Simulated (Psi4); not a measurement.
# Excited-state calculation, with input and output: ZnH2O2 (part 1 of 2)

ZnH2O2 (Zn(OH)2), SMILES [OH][Zn][OH], computed with EOM-CCSD/DZVP, RHF (Psi4 1.11).

The geometry comes from this level: GFN2-xTB.

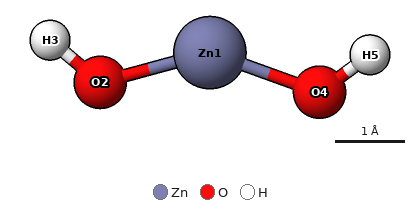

Fig. 1: The structure (ball-and-stick view, seen at a tilt; atoms are numbered from 1 in the order of the input). Sticks mark near contacts. Bond lengths as drawn: H–O 0.95 to 0.96 Å and O–Zn 1.71 Å.

Input (input.in):
```
memory 1.6 GB

molecule {
  0 1
  Zn     0.151180     0.093360    -0.007670
  O     -0.469700     0.242230     1.575290
  H     -0.047260     0.755810     2.260590
  O     -0.110550    -0.605090    -1.542060
  H      0.476330    -0.486310    -2.286150
  symmetry c1
}

set globals {
  basis           DZVP
  scf_type        pk
  freeze_core     true
  roots_per_irrep [3]
  num_frozen_uocc 2
}

result, w = energy("eom-ccsd", return_wfn=True)
print_variables()
```

Run as:
```bash
psi4 input.in input.out -n 1
```

What the program printed:
```
Psi4 1.11 release

   => Loading Basis Set <=

    Name: DZVP
    Role: ORBITAL
    Keyword: BASIS

         ---------------------------------------------------------
                                   SCF
                              RHF Reference
                        1 Threads,   1525 MiB Core
         ---------------------------------------------------------

  ==> Geometry <==

    Molecular point group: c1
    Full point group: C1

    Geometry (in Angstrom), charge = 0, multiplicity = 1:

       Center              X                  Y                   Z               Mass
    ------------   -----------------  -----------------  -----------------  -----------------
         ZN           0.142846011910     0.088906837068    -0.007827395674    63.929142010000
         O           -0.478033988090     0.237776837068     1.575132604326    15.994914619570
         H           -0.055593988090     0.751356837068     2.260432604326     1.007825032230
         O           -0.118883988090    -0.609543162932    -1.542217395674    15.994914619570
         H            0.467996011910    -0.490763162932    -2.286307395674     1.007825032230

  Running in c1 symmetry.

  Rotational constants: A =      2.85841  B =      0.17592  C =      0.16572 [cm^-1]
  Rotational constants: A =  85692.88022  B =   5274.00338  C =   4968.23338 [MHz]
  Nuclear repulsion =  183.723740984777663

  Charge       = 0
  Multiplicity = 1
  Electrons    = 48
  Nalpha       = 24
  Nbeta        = 24

  ==> Algorithm <==

  SCF Algorithm Type is PK.
  DIIS enabled.
  MOM disabled.
  Fractional occupation disabled.
  Guess Type is SAD.
  Energy threshold   = 1.00e-08
  Density threshold  = 1.00e-08
  Integral threshold = 1.00e-12

  ==> Primary Basis <==

  Basis Set: DZVP
    Blend: DZVP
    Number of shells: 26
    Number of basis functions: 56
    Number of Cartesian functions: 60
    Spherical Harmonics?: true
    Max angular momentum: 2

  ==> Integral Setup <==

  Using in-core PK algorithm.
   Calculation information:
      Number of atoms:                   5
      Number of AO shells:              26
      Number of primitives:             69
      Number of atomic orbitals:        60
      Number of basis functions:        56

      Integral cutoff                 1.00e-12
      Number of threads:                 1

  Performing in-core PK
  Using 2548812 doubles for integral storage.
  We computed 57080 shell quartets total.
  Whereas there are 61776 unique shell quartets.

  ==> DiskJK: Disk-Based J/K Matrices <==

    J tasked:                  Yes
    K tasked:                  Yes
    wK tasked:                  No
    Memory [MiB]:             1144
    Schwarz Cutoff:          1E-12

  Minimum eigenvalue in the overlap matrix is 1.6354480447E-02.
  Reciprocal condition number of the overlap matrix is 4.3481574742E-03.
    Using symmetric orthogonalization.

  ==> Pre-Iterations <==

  SCF Guess: Superposition of Atomic Densities via on-the-fly atomic UHF (no occupation information).

   -------------------------
    Irrep   Nso     Nmo
   -------------------------
     A         56      56
   -------------------------
    Total      56      56
   -------------------------

  ==> Iterations <==

                        Total Energy        Delta E     RMS |[F,P]|

   @RHF iter SAD: -1923.71948634199271   -1.92372e+03   0.00000e+00
   @RHF iter   1: -1927.65418852025800   -3.93470e+00   1.82847e-02 DIIS/ADIIS
   @RHF iter   2: -1928.16584068761813   -5.11652e-01   1.08468e-02 DIIS/ADIIS
   @RHF iter   3: -1928.30464134153681   -1.38801e-01   1.41413e-03 DIIS/ADIIS
   @RHF iter   4: -1928.30832408110314   -3.68274e-03   3.02703e-04 DIIS/ADIIS
   @RHF iter   5: -1928.30852963348207   -2.05552e-04   1.35122e-04 DIIS/ADIIS
   @RHF iter   6: -1928.30857723303529   -4.75996e-05   3.73928e-05 DIIS
   @RHF iter   7: -1928.30858364754636   -6.41451e-06   8.06408e-06 DIIS
   @RHF iter   8: -1928.30858400337206   -3.55826e-07   1.46849e-06 DIIS
   @RHF iter   9: -1928.30858401437399   -1.10019e-08   3.37777e-07 DIIS
   @RHF iter  10: -1928.30858401493447   -5.60476e-10   8.62441e-08 DIIS
   @RHF iter  11: -1928.30858401495561   -2.11458e-11   4.18577e-08 DIIS
   @RHF iter  12: -1928.30858401496039   -4.77485e-12   7.94482e-09 DIIS
  Energy and wave function converged.

  ==> Post-Iterations <==

    Orbital Energies [Eh]
    ---------------------

    Doubly Occupied:

       1A   -353.232257     2A    -44.298902     3A    -38.889317
       4A    -38.889230     5A    -38.883629     6A    -20.496702
       7A    -20.496689     8A     -5.658310     9A     -3.868766
      10A     -3.867538    11A     -3.867253    12A     -1.287229
      13A     -1.274923    14A     -0.824801    15A     -0.812694
      16A     -0.806807    17A     -0.805140    18A     -0.804220
      19A     -0.639098    20A     -0.599187    21A     -0.482391
      22A     -0.480750    23A     -0.477975    24A     -0.454242

    Virtual:

      25A      0.066617    26A      0.233835    27A      0.235853
      28A      0.251825    29A      0.305213    30A      0.413859
      31A      0.498794    32A      0.509206    33A      0.511869
      34A      0.642754    35A      0.669194    36A      0.696491
      37A      0.885796    38A      0.890817    39A      0.976967
      40A      0.977313    41A      1.004819    42A      1.144624
      43A      1.208626    44A      1.285742    45A      1.877550
      46A      1.880816    47A      2.058853    48A      2.111365
      49A      2.165073    50A      2.187328    51A      2.196479
      52A      2.316252    53A      2.470717    54A      2.473509
      55A      2.748900    56A      2.770682

    Final Occupation by Irrep:
              A
    DOCC [    24 ]
    NA   [    24 ]
    NB   [    24 ]

  @RHF Final Energy: -1928.30858401496039

   => Energetics <=

    Nuclear Repulsion Energy =            183.7237409847776632
    One-Electron Energy =               -3059.6685533657778251
    Two-Electron Energy =                 947.6362283660399726
    Total Energy =                      -1928.3085840149601609

Computation Completed

Properties will be evaluated at   0.000000,   0.000000,   0.000000 [a0]

Properties computed using the SCF density matrix

 Multipole Moments:

 ------------------------------------------------------------------------------------
     Multipole            Electronic (a.u.)      Nuclear  (a.u.)        Total (a.u.)
 ------------------------------------------------------------------------------------

 L = 1.  Multiply by 2.5417464519 to convert [e a0] to [Debye]
 Dipole X            :          1.7426963           -0.1465699            1.5961265
 Dipole Y            :          1.0839057           -0.0875545            0.9963512
 Dipole Z            :         -0.0953887            0.0049605           -0.0904282
 Magnitude           :                                                    1.8837497

 ------------------------------------------------------------------------------------

	total time  =          1 seconds =       0.02 minutes
 MINTS: Wrapper to libmints.

   Calculation information:
      Number of threads:                 1
      Number of atoms:                   5
      Number of AO shells:              26
      Number of SO shells:              26
      Number of primitives:             69
      Number of atomic orbitals:        60
      Number of basis functions:        56

      Number of irreps:                  1
      Integral cutoff                 1.00e-12
      Number of functions per irrep: [  56 ]

 OEINTS: Overlap, kinetic, potential, dipole, and quadrupole integrals
         stored in file 35.

      Computing two-electron integrals...done
      Computed 1171745 non-zero two-electron integrals.
        Stored in file 33.

	Wfn Parameters:
	--------------------
	Wavefunction         = CCSD
	Number of irreps     = 1
	Number of MOs        = 56
	Number of active MOs = 43
	AO-Basis             = NONE
	Semicanonical        = false
	Reference            = RHF
	Print Level          = 1

	IRREP	# MOs	# FZDC	# DOCC	# SOCC	# VIRT	# FZVR
	-----	-----	------	------	------	------	------
	 A	   56	    11	    13	    0	    30	    2
	Transforming integrals...
	IWL integrals will be deleted.
	(OO|OO)...
	Presorting SO-basis two-electron integrals.
	Sorting File: SO Ints (nn|nn) nbuckets = 1
	Constructing frozen core operators
	Starting first half-transformation.
	Sorting half-transformed integrals.
	First half integral transformation complete.
	Starting second half-transformation.
	Two-electron integral transformation complete.
	(OO|OV)...
	Starting second half-transformation.
	Two-electron integral transformation complete.
	(OO|VV)...
	Starting second half-transformation.
	Two-electron integral transformation complete.
	(OV|OO)...
	Starting first half-transformation.
	Sorting half-transformed integrals.
	First half integral transformation complete.
	Starting second half-transformation.
	Two-electron integral transformation complete.
	(OV|OV)...
	Starting second half-transformation.
	Two-electron integral transformation complete.
	(OV|VV)...
	Starting second half-transformation.
	Two-electron integral transformation complete.
	(VV|OO)...
	Starting first half-transformation.
	Sorting half-transformed integrals.
	First half integral transformation complete.
	Starting second half-transformation.
	Two-electron integral transformation complete.
	(VV|OV)...
	Starting second half-transformation.
	Two-electron integral transformation complete.
	(VV|VV)...
	Starting second half-transformation.
	Two-electron integral transformation complete.
	Frozen core energy     =  -1951.49627643830036

	Size of irrep 0 of <ab|cd> integrals:      0.810 (MW) /      6.480 (MB)
	Total:                                     0.810 (MW) /      6.480 (MB)

	Size of irrep 0 of <ia|bc> integrals:      0.351 (MW) /      2.808 (MB)
	Total:                                     0.351 (MW) /      2.808 (MB)

	Size of irrep 0 of tijab amplitudes:       0.152 (MW) /      1.217 (MB)
	Total:                                     0.152 (MW) /      1.217 (MB)

	Nuclear Rep. energy          =    183.72374098477766
	SCF energy                   =  -1928.30858401496039
	One-electron energy          =   -301.57318629851108
	Two-electron energy          =    141.03713773707673
	Reference energy             =  -1928.30858401495698

	total time  =          0 seconds =       0.00 minutes
            **************************
            *                        *
            *        CCENERGY        *
            *                        *
            **************************

    Nuclear Rep. energy (wfn)     =  183.723740984777663
    SCF energy          (wfn)     = -1928.308584014960388
    Reference energy    (file100) = -1928.308584014956978

    Input parameters:
    -----------------
    Wave function   =     CCSD
    Reference wfn   =     RHF
    Brueckner       =     No
    Memory (Mbytes) =     1600.0
    Maxiter         =     50
    R_Convergence   =     1.0e-07
    E_Convergence   =     1.0e-06
    Restart         =     Yes
    DIIS            =     Yes
    AO Basis        =     NONE
    ABCD            =     NEW
    Cache Level     =     2
    Cache Type      =     LOW
    Print Level     =     1
    Num. of threads =     1
    # Amps to Print =     10
    Print MP2 Amps? =     No
    Analyze T2 Amps =     No
    Print Pair Ener =     No
    Local CC        =     No
    SCS-MP2         =     False
    SCSN-MP2        =     False
    SCS-CCSD        =     False

MP2 correlation energy -0.4217760350508403
                Solving CC Amplitude Equations
                ------------------------------
  Iter             Energy              RMS        T1Diag      D1Diag    New D1Diag    D2Diag
  ----     ---------------------    ---------   ----------  ----------  ----------   --------
     0        -0.421776035050840    0.000e+00    0.000000    0.000000    0.000000    0.124030
     1        -0.406213609561355    8.582e-02    0.014494    0.050137    0.050137    0.121650
     2        -0.420229989013889    3.126e-02    0.013862    0.050305    0.050305    0.129254
     3        -0.424246111043129    1.550e-02    0.017077    0.065732    0.065732    0.134879
     4        -0.424300296730691    4.333e-03    0.017884    0.070258    0.070258    0.136754
     5        -0.424230100949803    1.914e-03    0.018213    0.072661    0.072661    0.137334
     6        -0.424238678472586    6.616e-04    0.018351    0.073616    0.073616    0.137499
     7        -0.424219285906722    2.291e-04    0.018377    0.073852    0.073852    0.137490
     8        -0.424212219129892    6.685e-05    0.018379    0.073889    0.073889    0.137483
     9        -0.424214925919105    2.221e-05    0.018380    0.073901    0.073901    0.137484
    10        -0.424214414497950    8.679e-06    0.018380    0.073903    0.073903    0.137485
    11        -0.424214565807382    2.513e-06    0.018379    0.073902    0.073902    0.137485
    12        -0.424214487466484    8.961e-07    0.018379    0.073902    0.073902    0.137485
    13        -0.424214478485502    3.638e-07    0.018379    0.073902    0.073902    0.137485
    14        -0.424214470809310    1.042e-07    0.018379    0.073902    0.073902    0.137485
    15        -0.424214470892375    4.614e-08    0.018379    0.073902    0.073902    0.137485

    Iterations converged.

    Largest TIA Amplitudes:
              9   0         0.0633327628
             10   3         0.0347629239
              7   0         0.0207899631
              5   7        -0.0169042156
              7   5         0.0155653669
              3   9        -0.0151272292
              9   5         0.0150559332
              6   0         0.0144079242
              9   4         0.0138854189
              6   8         0.0136373956

    Largest TIjAb Amplitudes:
      9   9   0   0        -0.0291086311
     12  12  13  13        -0.0251832378
     12  12  12  12        -0.0243097698
     11  11   0   0        -0.0241490404
     10  12  13  12         0.0240815394
     12  10  12  13         0.0240815394
     10  10  13  13        -0.0240192017
     10  12  12  13         0.0235357477
     12  10  13  12         0.0235357477
     10  10  12  12        -0.0221887732

    SCF energy       (wfn)                    = -1928.308584014960388
    Reference energy (file100)                = -1928.308584014956978

    Opposite-spin MP2 correlation energy      =   -0.301978294226137
    Same-spin MP2 correlation energy          =   -0.119797740824703
    Singles MP2 correlation energy            =   -0.000000000000000
    MP2 correlation energy                    =   -0.421776035050840
      * MP2 total energy                      = -1928.730360050007903

    Opposite-spin CCSD correlation energy     =   -0.321839761821501
    Same-spin CCSD correlation energy         =   -0.102374709070873
    Singles CCSD correlation energy           =    0.000000000000000
    CCSD correlation energy                   =   -0.424214470892375
      * CCSD total energy                     = -1928.732798485849344

			**************************
			*                        *
			*         CCHBAR         *
			*                        *
			**************************

	**********************************************************
	*  CCEOM: An Equation of Motion Coupled Cluster Program  *
	**********************************************************

	Nuclear Rep. energy (wfn)     =  183.723740984777663
	SCF energy          (wfn)     = -1928.308584014960388
	Reference energy    (file100) = -1928.308584014956978
	CCSD energy         (file100) =   -0.424214470892375

	Input parameters:
	-----------------
	Reference wfn   =     RHF
	Reference EOM wfn=     RHF
	Memory (Mbytes) =  1600.0
	ABCD            =     NEW
	Cache Level     =    2
	Cache Type      =     LRU
	Num. of threads =     1
	Local CC        =     No

	CCEOM parameters:
	-----------------
	States sought per irrep     = A 3,
	Max. number of iterations   =    80
	Vectors stored per root     =    12
	Print HbarSS iterations?    =     0
	Excitation range for HBarSS =     2
	Eigenvalue tolerance        = 1.0e-06
	Eigenvalue toleranceSS      = 1.0e-06
	Residual vector tolerance   = 1.0e-06
	Residual vector toleranceSS = 1.0e-06
	Complex tolerance           = 1.0e-12
	Root for properties         =     3
	Sym of state for properties =      A
	Guess vectors taken from    = SINGLES
	Restart EOM CC3             = NO
	Collapse with last vector   = YES

Fae   dot Fae   total   59.1969144482
Fmi   dot Fmi   total    9.1950948067
Fme   dot Fme   total    0.0013275036
WMBIJ dot WMBIJ total    0.0000000000
Wmbij dot Wmbij total    0.0000000000
WMbIj dot WMbIj total    1.9748823334
WmBiJ dot WmBiJ total    0.0000000000
Symmetry of ground state: A
Symmetry of excited state: A
Symmetry of right eigenvector: A
Seeking states with multiplicity of 1
Obtaining initial guess from singles-singles block of Hbar...Done.
```

Timing: the Psi4 run behind this (5 atoms in its input) took 15 s (wall time) on one thread of AMD EPYC 7B13 (Zen 3). The host was shared with other jobs.
